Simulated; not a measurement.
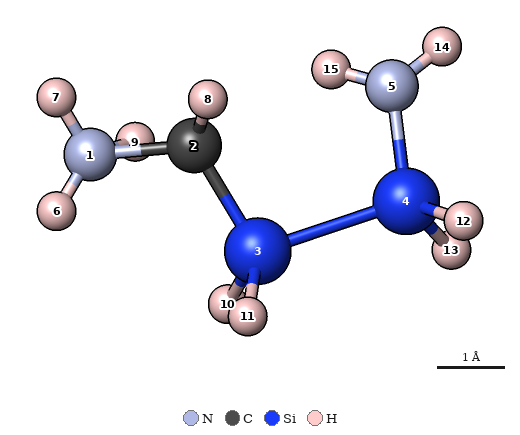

The structure as given in the input (ball-and-stick view, seen at a tilt; atoms are numbered from 1 in the order of the input). Bond lengths as drawn: C–H 1.11 Å, C–N 1.58 Å, C–Si 1.85 Å, H–N 1.02 to 1.14 Å, H–Si 1.51 to 1.53 Å, N–Si 1.75 Å and Si–Si 2.36 Å.

CH10N2Si2: molecular dynamics (part 1 of 5)

- system: CH10N2Si2
- method: RKS PBE-D4/def2-SVP

It belongs to a series of runs on one base structure; here: dynamics from the highest image of the converged band. Figures and captions count atoms from 1; the log counts them from 0 in places.

The input:
```yaml
crystal:
  periodic: [false, false, false]
  atoms:
    - { symbol: "N", position_ang: [-1.229622, 1.923045, 1.28162] }
    - { symbol: C, position_ang: [-0.346088, 1.057998, 0.292927] }
    - { symbol: Si, position_ang: [0.4063, -0.465513, 1.023829] }
    - { symbol: Si, position_ang: [1.008515, -1.711055, -0.890454] }
    - { symbol: "N", position_ang: [0.34938, -0.731467, -2.183928] }
    - { symbol: H, position_ang: [-0.992673, 1.967415, 2.289412] }
    - { symbol: H, position_ang: [-1.443061, 2.850427, 0.900265] }
    - { symbol: H, position_ang: [0.309694, 1.703023, -0.319756] }
    - { symbol: H, position_ang: [-1.749624, 1.124268, 0.664402] }
    - { symbol: H, position_ang: [-0.660324, -1.182889, 1.83028] }
    - { symbol: H, position_ang: [1.568468, -0.313826, 2.001001] }
    - { symbol: H, position_ang: [2.503172, -1.8586, -1.050926] }
    - { symbol: H, position_ang: [0.481623, -3.132692, -0.785088] }
    - { symbol: H, position_ang: [0.238973, -1.105046, -3.129592] }
    - { symbol: H, position_ang: [-0.466733, -0.175888, -1.894792] }
basis:
  gaussian: { orbitals: def2-SVP }
hamiltonian:
  xc: pbe
  dispersion: d4
md:
  timestep: 0.5
  n_steps: 200
  ensemble: nve
  temperature: 100.0
  initial_velocities: maxwell_boltzmann
  seed: 9735
```

Launched with:
```bash
dft run input.yaml --threads 2 --pin off --max-ram 3072MiB --backend cpu --events-out ev --progress --plain --runs-dir out
```

Log:
```
Engine: dft, x86_64-unknown-linux-gnu
Functional definition: PBE
  parameter kappa = 0.804
  parameter beta = 0.06672455060314922
  exchange = pbe_x(kappa = kappa, mu = beta*pi^2/3)
  correlation = pbe_c(beta = beta)
1474 factors; their error is unknown
mean field evaluation 1: about -19896.4425 eV, gradient 8.0e1 eV
mean field evaluation 2: about -19832.6010 eV, gradient 1.6e2 eV
mean field evaluation 4: about -19910.0270 eV, gradient 2.0e1 eV
mean field evaluation 8: about -19910.8318 eV, gradient 1.4e-1 eV
mean field evaluation 16: about -19910.7237 eV, gradient 3.1e-3 eV
mean field -19910.72366993 eV, -731.7055988966 hartree, gradient 6.0e-5 eV, S^2 0.000000; 0 other end points of the search recorded, 0 dependent functions left out
the calculation of the forces begins
reference -19910.72371567 eV, -731.7056005777 hartree; 29, 29 occupied and 99, 99 virtual orbitals, 1474 factors
md step     0: t =     0.00 fs  T =   100.0 K  F+E_penalty+E_count = -19911.06025829 eV  E_kin = 0.168038 eV  conserved = -19910.89222030 eV  (29 SCF iters)
these checks for a lower state are left out or cut short: starts, cluster_reference, orbital_swaps, neighbouring_geometries, increment
1474 factors; their error is unknown
mean field -19910.72098214 eV, -731.7055001222 hartree, gradient 2.5e-5 eV, S^2 0.000000; 0 other end points of the search recorded, 0 dependent functions left out
the calculation of the forces begins
reference -19910.72102786 eV, -731.7055018025 hartree; 29, 29 occupied and 99, 99 virtual orbitals, 1474 factors
md step     1: t =     0.50 fs  T =    98.3 K  F+E_penalty+E_count = -19911.05740126 eV  E_kin = 0.165216 eV  conserved = -19910.89218477 eV  (32 SCF iters)
[... from here on the SCF iterations and repeated set-up lines of each step are left out, up to the last step ...]
md step     2: t =     1.00 fs  T =    93.7 K  F+E_penalty+E_count = -19911.04951978 eV  E_kin = 0.157430 eV  conserved = -19910.89208933 eV  (32 SCF iters)
md step     3: t =     1.50 fs  T =    87.0 K  F+E_penalty+E_count = -19911.03811696 eV  E_kin = 0.146155 eV  conserved = -19910.89196184 eV  (32 SCF iters)
md step     4: t =     2.00 fs  T =    79.4 K  F+E_penalty+E_count = -19911.02519987 eV  E_kin = 0.133363 eV  conserved = -19910.89183650 eV  (32 SCF iters)
md step     5: t =     2.50 fs  T =    72.0 K  F+E_penalty+E_count = -19911.01275158 eV  E_kin = 0.121010 eV  conserved = -19910.89174170 eV  (32 SCF iters)
md step     6: t =     3.00 fs  T =    65.8 K  F+E_penalty+E_count = -19911.00227192 eV  E_kin = 0.110577 eV  conserved = -19910.89169509 eV  (32 SCF iters)
md step     7: t =     3.50 fs  T =    61.2 K  F+E_penalty+E_count = -19910.99449230 eV  E_kin = 0.102791 eV  conserved = -19910.89170103 eV  (32 SCF iters)
md step     8: t =     4.00 fs  T =    58.1 K  F+E_penalty+E_count = -19910.98931792 eV  E_kin = 0.097569 eV  conserved = -19910.89174891 eV  (31 SCF iters)
md step     9: t =     4.50 fs  T =    56.0 K  F+E_penalty+E_count = -19910.98599986 eV  E_kin = 0.094183 eV  conserved = -19910.89181686 eV  (32 SCF iters)
md step    10: t =     5.00 fs  T =    54.5 K  F+E_penalty+E_count = -19910.98347722 eV  E_kin = 0.091598 eV  conserved = -19910.89187924 eV  (32 SCF iters)
md step    11: t =     5.50 fs  T =    52.9 K  F+E_penalty+E_count = -19910.98078163 eV  E_kin = 0.088867 eV  conserved = -19910.89191498 eV  (32 SCF iters)
md step    12: t =     6.00 fs  T =    50.9 K  F+E_penalty+E_count = -19910.97737230 eV  E_kin = 0.085459 eV  conserved = -19910.89191340 eV  (32 SCF iters)
md step    13: t =     6.50 fs  T =    48.4 K  F+E_penalty+E_count = -19910.97329074 eV  E_kin = 0.081411 eV  conserved = -19910.89187979 eV  (32 SCF iters)
md step    14: t =     7.00 fs  T =    46.0 K  F+E_penalty+E_count = -19910.96907589 eV  E_kin = 0.077243 eV  conserved = -19910.89183268 eV  (32 SCF iters)
md step    15: t =     7.50 fs  T =    43.9 K  F+E_penalty+E_count = -19910.96548334 eV  E_kin = 0.073690 eV  conserved = -19910.89179321 eV  (32 SCF iters)
md step    16: t =     8.00 fs  T =    42.5 K  F+E_penalty+E_count = -19910.96314553 eV  E_kin = 0.071368 eV  conserved = -19910.89177785 eV  (32 SCF iters)
md step    17: t =     8.50 fs  T =    42.0 K  F+E_penalty+E_count = -19910.96232064 eV  E_kin = 0.070531 eV  conserved = -19910.89178971 eV  (32 SCF iters)
md step    18: t =     9.00 fs  T =    42.3 K  F+E_penalty+E_count = -19910.96284207 eV  E_kin = 0.071023 eV  conserved = -19910.89181912 eV  (32 SCF iters)
md step    19: t =     9.50 fs  T =    43.1 K  F+E_penalty+E_count = -19910.96426411 eV  E_kin = 0.072414 eV  conserved = -19910.89185012 eV  (32 SCF iters)
md step    20: t =    10.00 fs  T =    44.2 K  F+E_penalty+E_count = -19910.96610734 eV  E_kin = 0.074238 eV  conserved = -19910.89186913 eV  (32 SCF iters)
md step    21: t =    10.50 fs  T =    45.3 K  F+E_penalty+E_count = -19910.96807197 eV  E_kin = 0.076202 eV  conserved = -19910.89186971 eV  (32 SCF iters)
md step    22: t =    11.00 fs  T =    46.6 K  F+E_penalty+E_count = -19910.97013293 eV  E_kin = 0.078277 eV  conserved = -19910.89185621 eV  (32 SCF iters)
md step    23: t =    11.50 fs  T =    48.0 K  F+E_penalty+E_count = -19910.97249022 eV  E_kin = 0.080654 eV  conserved = -19910.89183658 eV  (32 SCF iters)
md step    24: t =    12.00 fs  T =    49.8 K  F+E_penalty+E_count = -19910.97543639 eV  E_kin = 0.083615 eV  conserved = -19910.89182148 eV  (32 SCF iters)
md step    25: t =    12.50 fs  T =    52.0 K  F+E_penalty+E_count = -19910.97919955 eV  E_kin = 0.087382 eV  conserved = -19910.89181714 eV  (32 SCF iters)
md step    26: t =    13.00 fs  T =    54.8 K  F+E_penalty+E_count = -19910.98383832 eV  E_kin = 0.092013 eV  conserved = -19910.89182519 eV  (32 SCF iters)
md step    27: t =    13.50 fs  T =    57.9 K  F+E_penalty+E_count = -19910.98921857 eV  E_kin = 0.097377 eV  conserved = -19910.89184110 eV  (32 SCF iters)
md step    28: t =    14.00 fs  T =    61.4 K  F+E_penalty+E_count = -19910.99508615 eV  E_kin = 0.103230 eV  conserved = -19910.89185632 eV  (32 SCF iters)
md step    29: t =    14.50 fs  T =    65.1 K  F+E_penalty+E_count = -19911.00121203 eV  E_kin = 0.109353 eV  conserved = -19910.89185921 eV  (32 SCF iters)
md step    30: t =    15.00 fs  T =    68.9 K  F+E_penalty+E_count = -19911.00756929 eV  E_kin = 0.115729 eV  conserved = -19910.89183997 eV  (32 SCF iters)
md step    31: t =    15.50 fs  T =    73.0 K  F+E_penalty+E_count = -19911.01447478 eV  E_kin = 0.122678 eV  conserved = -19910.89179675 eV  (32 SCF iters)
md step    32: t =    16.00 fs  T =    77.9 K  F+E_penalty+E_count = -19911.02262365 eV  E_kin = 0.130887 eV  conserved = -19910.89173642 eV  (32 SCF iters)
md step    33: t =    16.50 fs  T =    84.1 K  F+E_penalty+E_count = -19911.03298364 eV  E_kin = 0.141310 eV  conserved = -19910.89167396 eV  (32 SCF iters)
md step    34: t =    17.00 fs  T =    92.2 K  F+E_penalty+E_count = -19911.04656168 eV  E_kin = 0.154933 eV  conserved = -19910.89162842 eV  (32 SCF iters)
md step    35: t =    17.50 fs  T =   102.7 K  F+E_penalty+E_count = -19911.06411373 eV  E_kin = 0.172498 eV  conserved = -19910.89161559 eV  (31 SCF iters)
md step    36: t =    18.00 fs  T =   115.6 K  F+E_penalty+E_count = -19911.08590647 eV  E_kin = 0.194264 eV  conserved = -19910.89164295 eV  (31 SCF iters)
md step    37: t =    18.50 fs  T =   130.9 K  F+E_penalty+E_count = -19911.11162800 eV  E_kin = 0.219926 eV  conserved = -19910.89170244 eV  (31 SCF iters)
md step    38: t =    19.00 fs  T =   148.0 K  F+E_penalty+E_count = -19911.14052742 eV  E_kin = 0.248757 eV  conserved = -19910.89177012 eV  (31 SCF iters)
md step    39: t =    19.50 fs  T =   166.6 K  F+E_penalty+E_count = -19911.17179408 eV  E_kin = 0.279984 eV  conserved = -19910.89180972 eV  (31 SCF iters)
md step    40: t =    20.00 fs  T =   186.5 K  F+E_penalty+E_count = -19911.20509734 eV  E_kin = 0.313309 eV  conserved = -19910.89178807 eV  (31 SCF iters)
md step    41: t =    20.50 fs  T =   207.9 K  F+E_penalty+E_count = -19911.24104363 eV  E_kin = 0.349341 eV  conserved = -19910.89170235 eV  (31 SCF iters)
md step    42: t =    21.00 fs  T =   231.8 K  F+E_penalty+E_count = -19911.28115775 eV  E_kin = 0.389554 eV  conserved = -19910.89160392 eV  (31 SCF iters)
md step    43: t =    21.50 fs  T =   259.2 K  F+E_penalty+E_count = -19911.32707545 eV  E_kin = 0.435484 eV  conserved = -19910.89159136 eV  (31 SCF iters)
md step    44: t =    22.00 fs  T =   290.0 K  F+E_penalty+E_count = -19911.37911202 eV  E_kin = 0.487358 eV  conserved = -19910.89175379 eV  (30 SCF iters, 3 dispersion substeps)
md step    45: t =    22.50 fs  T =   323.1 K  F+E_penalty+E_count = -19911.43504074 eV  E_kin = 0.542942 eV  conserved = -19910.89209905 eV  (29 SCF iters, 3 dispersion substeps)
md step    46: t =    23.00 fs  T =   355.6 K  F+E_penalty+E_count = -19911.49007516 eV  E_kin = 0.597542 eV  conserved = -19910.89253290 eV  (30 SCF iters, 3 dispersion substeps)
md step    47: t =    23.50 fs  T =   384.1 K  F+E_penalty+E_count = -19911.53830234 eV  E_kin = 0.645389 eV  conserved = -19910.89291360 eV  (30 SCF iters, 3 dispersion substeps)
md step    48: t =    24.00 fs  T =   405.6 K  F+E_penalty+E_count = -19911.57474686 eV  E_kin = 0.681609 eV  conserved = -19910.89313770 eV  (30 SCF iters, 3 dispersion substeps)
md step    49: t =    24.50 fs  T =   418.8 K  F+E_penalty+E_count = -19911.59686149 eV  E_kin = 0.703678 eV  conserved = -19910.89318302 eV  (30 SCF iters, 3 dispersion substeps)
md step    50: t =    25.00 fs  T =   423.6 K  F+E_penalty+E_count = -19911.60482087 eV  E_kin = 0.711728 eV  conserved = -19910.89309294 eV  (30 SCF iters, 3 dispersion substeps)
md step    51: t =    25.50 fs  T =   421.3 K  F+E_penalty+E_count = -19911.60082257 eV  E_kin = 0.707887 eV  conserved = -19910.89293562 eV  (30 SCF iters, 3 dispersion substeps)
md step    52: t =    26.00 fs  T =   413.7 K  F+E_penalty+E_count = -19911.58799904 eV  E_kin = 0.695228 eV  conserved = -19910.89277126 eV  (30 SCF iters, 3 dispersion substeps)
md step    53: t =    26.50 fs  T =   402.8 K  F+E_penalty+E_count = -19911.56946068 eV  E_kin = 0.676826 eV  conserved = -19910.89263512 eV  (29 SCF iters, 3 dispersion substeps)
md step    54: t =    27.00 fs  T =   389.9 K  F+E_penalty+E_count = -19911.54772285 eV  E_kin = 0.655185 eV  conserved = -19910.89253785 eV  (29 SCF iters, 3 dispersion substeps)
md step    55: t =    27.50 fs  T =   376.1 K  F+E_penalty+E_count = -19911.52452244 eV  E_kin = 0.632048 eV  conserved = -19910.89247400 eV  (29 SCF iters, 3 dispersion substeps)
md step    56: t =    28.00 fs  T =   362.1 K  F+E_penalty+E_count = -19911.50090477 eV  E_kin = 0.608473 eV  conserved = -19910.89243168 eV  (30 SCF iters, 3 dispersion substeps)
md step    57: t =    28.50 fs  T =   348.2 K  F+E_penalty+E_count = -19911.47742614 eV  E_kin = 0.585025 eV  conserved = -19910.89240079 eV  (29 SCF iters, 3 dispersion substeps)
md step    58: t =    29.00 fs  T =   334.4 K  F+E_penalty+E_count = -19911.45434083 eV  E_kin = 0.561963 eV  conserved = -19910.89237768 eV  (30 SCF iters, 3 dispersion substeps)
md step    59: t =    29.50 fs  T =   321.0 K  F+E_penalty+E_count = -19911.43170671 eV  E_kin = 0.539344 eV  conserved = -19910.89236258 eV  (30 SCF iters, 3 dispersion substeps)
md step    60: t =    30.00 fs  T =   307.7 K  F+E_penalty+E_count = -19911.40943769 eV  E_kin = 0.517085 eV  conserved = -19910.89235231 eV  (31 SCF iters, 3 dispersion substeps)
md step    61: t =    30.50 fs  T =   294.6 K  F+E_penalty+E_count = -19911.38740305 eV  E_kin = 0.495068 eV  conserved = -19910.89233475 eV  (31 SCF iters, 3 dispersion substeps)
md step    62: t =    31.00 fs  T =   281.7 K  F+E_penalty+E_count = -19911.36566706 eV  E_kin = 0.473381 eV  conserved = -19910.89228584 eV  (31 SCF iters, 3 dispersion substeps)
md step    63: t =    31.50 fs  T =   269.4 K  F+E_penalty+E_count = -19911.34487363 eV  E_kin = 0.452689 eV  conserved = -19910.89218453 eV  (31 SCF iters, 3 dispersion substeps)
md step    64: t =    32.00 fs  T =   258.6 K  F+E_penalty+E_count = -19911.32657251 eV  E_kin = 0.434540 eV  conserved = -19910.89203218 eV  (31 SCF iters, 3 dispersion substeps)
md step    65: t =    32.50 fs  T =   250.7 K  F+E_penalty+E_count = -19911.31316213 eV  E_kin = 0.421292 eV  conserved = -19910.89187028 eV  (31 SCF iters, 3 dispersion substeps)
md step    66: t =    33.00 fs  T =   247.2 K  F+E_penalty+E_count = -19911.30719768 eV  E_kin = 0.415422 eV  conserved = -19910.89177536 eV  (31 SCF iters, 3 dispersion substeps)
md step    67: t =    33.50 fs  T =   249.0 K  F+E_penalty+E_count = -19911.31019745 eV  E_kin = 0.418381 eV  conserved = -19910.89181627 eV  (31 SCF iters, 3 dispersion substeps)
md step    68: t =    34.00 fs  T =   255.6 K  F+E_penalty+E_count = -19911.32157932 eV  E_kin = 0.429576 eV  conserved = -19910.89200382 eV  (31 SCF iters, 3 dispersion substeps)
md step    69: t =    34.50 fs  T =   265.5 K  F+E_penalty+E_count = -19911.33846985 eV  E_kin = 0.446191 eV  conserved = -19910.89227843 eV  (31 SCF iters, 3 dispersion substeps)
md step    70: t =    35.00 fs  T =   276.2 K  F+E_penalty+E_count = -19911.35660660 eV  E_kin = 0.464065 eV  conserved = -19910.89254189 eV  (31 SCF iters, 3 dispersion substeps)
md step    71: t =    35.50 fs  T =   285.1 K  F+E_penalty+E_count = -19911.37183185 eV  E_kin = 0.479117 eV  conserved = -19910.89271443 eV  (31 SCF iters, 3 dispersion substeps)
md step    72: t =    36.00 fs  T =   290.7 K  F+E_penalty+E_count = -19911.38133821 eV  E_kin = 0.488569 eV  conserved = -19910.89276929 eV  (31 SCF iters, 3 dispersion substeps)
md step    73: t =    36.50 fs  T =   292.4 K  F+E_penalty+E_count = -19911.38413790 eV  E_kin = 0.491409 eV  conserved = -19910.89272860 eV  (31 SCF iters, 3 dispersion substeps)
md step    74: t =    37.00 fs  T =   290.5 K  F+E_penalty+E_count = -19911.38078278 eV  E_kin = 0.488147 eV  conserved = -19910.89263537 eV  (31 SCF iters, 3 dispersion substeps)
md step    75: t =    37.50 fs  T =   285.8 K  F+E_penalty+E_count = -19911.37271930 eV  E_kin = 0.480190 eV  conserved = -19910.89252936 eV  (31 SCF iters, 3 dispersion substeps)
md step    76: t =    38.00 fs  T =   279.2 K  F+E_penalty+E_count = -19911.36167186 eV  E_kin = 0.469240 eV  conserved = -19910.89243219 eV  (30 SCF iters, 3 dispersion substeps)
md step    77: t =    38.50 fs  T =   271.9 K  F+E_penalty+E_count = -19911.34928761 eV  E_kin = 0.456943 eV  conserved = -19910.89234463 eV  (31 SCF iters, 3 dispersion substeps)
md step    78: t =    39.00 fs  T =   264.7 K  F+E_penalty+E_count = -19911.33707794 eV  E_kin = 0.444820 eV  conserved = -19910.89225761 eV  (31 SCF iters, 3 dispersion substeps)
md step    79: t =    39.50 fs  T =   258.5 K  F+E_penalty+E_count = -19911.32652363 eV  E_kin = 0.434359 eV  conserved = -19910.89216435 eV  (31 SCF iters, 3 dispersion substeps)
md step    80: t =    40.00 fs  T =   254.2 K  F+E_penalty+E_count = -19911.31914263 eV  E_kin = 0.427070 eV  conserved = -19910.89207243 eV  (31 SCF iters, 3 dispersion substeps)
md step    81: t =    40.50 fs  T =   252.5 K  F+E_penalty+E_count = -19911.31634446 eV  E_kin = 0.424339 eV  conserved = -19910.89200563 eV  (31 SCF iters, 3 dispersion substeps)
md step    82: t =    41.00 fs  T =   254.2 K  F+E_penalty+E_count = -19911.31906401 eV  E_kin = 0.427076 eV  conserved = -19910.89198825 eV  (31 SCF iters, 3 dispersion substeps)
md step    83: t =    41.50 fs  T =   259.1 K  F+E_penalty+E_count = -19911.32740947 eV  E_kin = 0.435388 eV  conserved = -19910.89202128 eV  (31 SCF iters, 3 dispersion substeps)
md step    84: t =    42.00 fs  T =   267.0 K  F+E_penalty+E_count = -19911.34066867 eV  E_kin = 0.448596 eV  conserved = -19910.89207222 eV  (31 SCF iters, 3 dispersion substeps)
md step    85: t =    42.50 fs  T =   277.1 K  F+E_penalty+E_count = -19911.35780987 eV  E_kin = 0.465712 eV  conserved = -19910.89209737 eV  (31 SCF iters, 3 dispersion substeps)
md step    86: t =    43.00 fs  T =   289.3 K  F+E_penalty+E_count = -19911.37815614 eV  E_kin = 0.486075 eV  conserved = -19910.89208155 eV  (31 SCF iters, 3 dispersion substeps)
md step    87: t =    43.50 fs  T =   303.3 K  F+E_penalty+E_count = -19911.40164418 eV  E_kin = 0.509585 eV  conserved = -19910.89205946 eV  (30 SCF iters, 3 dispersion substeps)
md step    88: t =    44.00 fs  T =   319.1 K  F+E_penalty+E_count = -19911.42835949 eV  E_kin = 0.536270 eV  conserved = -19910.89208992 eV  (29 SCF iters, 3 dispersion substeps)
md step    89: t =    44.50 fs  T =   336.5 K  F+E_penalty+E_count = -19911.45771437 eV  E_kin = 0.565512 eV  conserved = -19910.89220249 eV  (29 SCF iters, 3 dispersion substeps)
md step    90: t =    45.00 fs  T =   354.5 K  F+E_penalty+E_count = -19911.48801864 eV  E_kin = 0.595649 eV  conserved = -19910.89236956 eV  (30 SCF iters, 3 dispersion substeps)
md step    91: t =    45.50 fs  T =   371.5 K  F+E_penalty+E_count = -19911.51685269 eV  E_kin = 0.624325 eV  conserved = -19910.89252806 eV  (30 SCF iters, 3 dispersion substeps)
md step    92: t =    46.00 fs  T =   386.4 K  F+E_penalty+E_count = -19911.54195900 eV  E_kin = 0.649335 eV  conserved = -19910.89262416 eV  (30 SCF iters, 3 dispersion substeps)
md step    93: t =    46.50 fs  T =   398.4 K  F+E_penalty+E_count = -19911.56202287 eV  E_kin = 0.669381 eV  conserved = -19910.89264211 eV  (30 SCF iters, 3 dispersion substeps)
md step    94: t =    47.00 fs  T =   407.2 K  F+E_penalty+E_count = -19911.57691792 eV  E_kin = 0.684317 eV  conserved = -19910.89260113 eV  (31 SCF iters, 3 dispersion substeps)
md step    95: t =    47.50 fs  T =   413.5 K  F+E_penalty+E_count = -19911.58741403 eV  E_kin = 0.694875 eV  conserved = -19910.89253932 eV  (31 SCF iters, 3 dispersion substeps)
md step    96: t =    48.00 fs  T =   417.8 K  F+E_penalty+E_count = -19911.59458668 eV  E_kin = 0.702090 eV  conserved = -19910.89249685 eV  (31 SCF iters, 3 dispersion substeps)
md step    97: t =    48.50 fs  T =   420.6 K  F+E_penalty+E_count = -19911.59919461 eV  E_kin = 0.706693 eV  conserved = -19910.89250206 eV  (31 SCF iters, 3 dispersion substeps)
md step    98: t =    49.00 fs  T =   421.7 K  F+E_penalty+E_count = -19911.60122210 eV  E_kin = 0.708656 eV  conserved = -19910.89256625 eV  (31 SCF iters, 3 dispersion substeps)
md step    99: t =    49.50 fs  T =   420.7 K  F+E_penalty+E_count = -19911.59968538 eV  E_kin = 0.707002 eV  conserved = -19910.89268295 eV  (31 SCF iters, 3 dispersion substeps)
md step   100: t =    50.00 fs  T =   416.5 K  F+E_penalty+E_count = -19911.59273816 eV  E_kin = 0.699911 eV  conserved = -19910.89282709 eV  (31 SCF iters, 3 dispersion substeps)
md step   101: t =    50.50 fs  T =   407.7 K  F+E_penalty+E_count = -19911.57807800 eV  E_kin = 0.685119 eV  conserved = -19910.89295912 eV  (31 SCF iters, 3 dispersion substeps)
md step   102: t =    51.00 fs  T =   393.1 K  F+E_penalty+E_count = -19911.55360549 eV  E_kin = 0.660579 eV  conserved = -19910.89302615 eV  (31 SCF iters, 3 dispersion substeps)
md step   103: t =    51.50 fs  T =   372.1 K  F+E_penalty+E_count = -19911.51825368 eV  E_kin = 0.625276 eV  conserved = -19910.89297799 eV  (31 SCF iters, 3 dispersion substeps)
md step   104: t =    52.00 fs  T =   345.2 K  F+E_penalty+E_count = -19911.47277122 eV  E_kin = 0.579985 eV  conserved = -19910.89278598 eV  (31 SCF iters, 3 dispersion substeps)
md step   105: t =    52.50 fs  T =   314.0 K  F+E_penalty+E_count = -19911.42014324 eV  E_kin = 0.527675 eV  conserved = -19910.89246785 eV  (31 SCF iters, 3 dispersion substeps)
md step   106: t =    53.00 fs  T =   281.6 K  F+E_penalty+E_count = -19911.36529757 eV  E_kin = 0.473203 eV  conserved = -19910.89209448 eV  (31 SCF iters, 3 dispersion substeps)
```

Cost: the PBE-D4/def2-SVP dynamics run behind this (15 atoms in its input) needed 6.7 min of wall time on 2 threads of AMD EPYC 7R43 (Zen 3), with a peak memory of 0.19 GiB. The host was shared with other jobs. The program was a development build.
